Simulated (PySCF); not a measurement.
The calculation's input:

```
{"job": {"kind": "uv", "xc": "wB97X-D", "basis": "def2-SVPD", "ip": true}, "charge": 0, "multiplicity": 1}
C     -2.864593    -0.297857     0.050830
C     -1.398934    -0.103963    -0.301132
C     -0.601978     0.584911     0.797048
C      0.871087     0.733192     0.472486
O      1.444289    -0.540691     0.314784
Ge     3.131872    -0.705954    -0.232912
H     -2.978476    -0.918383     0.954566
H     -3.415537    -0.793651    -0.762926
H     -3.362443     0.665276     0.250208
H     -1.312898     0.484322    -1.232698
H     -0.927018    -1.077112    -0.512032
H     -0.693259     0.012643     1.736918
H     -1.017816     1.588121     0.999297
H      0.985264     1.336190    -0.453322
H      1.376013     1.294818     1.284364
H      3.357239    -2.217448    -0.353027
H      3.293020     0.011117    -1.590579
H      4.075181    -0.070489     0.810955
```

Launched as:

```sh
OMP_NUM_THREADS=1 python probes_run.py task.json out
```

Geometry: PBE0-D3(BJ)/def2-SVP.

The calculation used wB97X-D/def2-SVPD, SCF density, gas phase (PySCF).

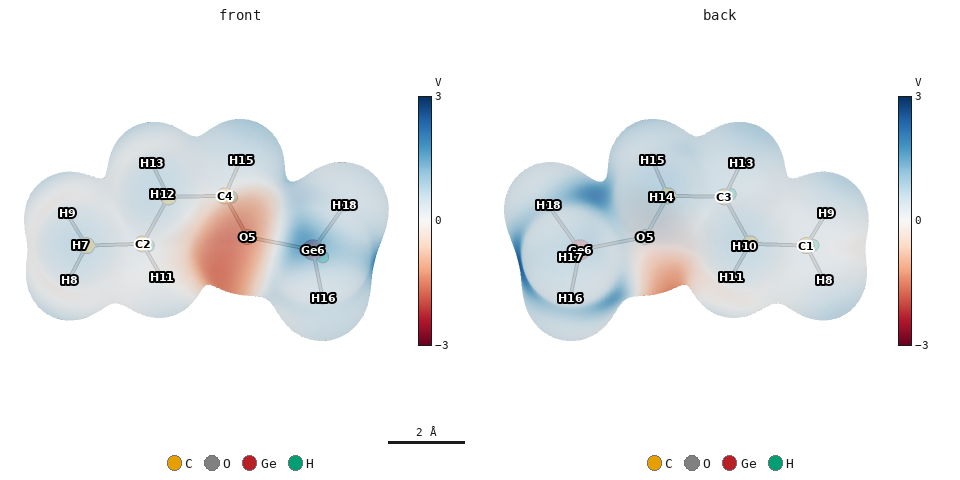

C₄H₁₂GeO (SMILES CCCC[O][GeH3]). The molecular electrostatic potential painted on the density surface at 0.004 e/bohr³, seen from the front and from behind; the colour scale runs from red (negative) to blue (positive).

Which sites attract a positive test charge, and which a negative one?

Answer. A positive charge is drawn to the negative regions and a negative charge to the positive ones. The most negative region (about −1.7 V, or −39 kcal/mol for a unit charge) lies over O5, the most positive (about +2.2 V, or +51 kcal/mol for a unit charge) over Ge6. O5 is a likely acceptor of a hydrogen bond.

What dipole moment does the calculation give?

Answer. Its dipole moment is 1.09 D.

Time and hardware: the TDDFT wB97X-D/def2-SVPD run behind this (18 atoms in its input) took 3.4 min on one thread of Arm Neoverse V1, with a peak memory of 1.3 GiB. The host was shared with other jobs.
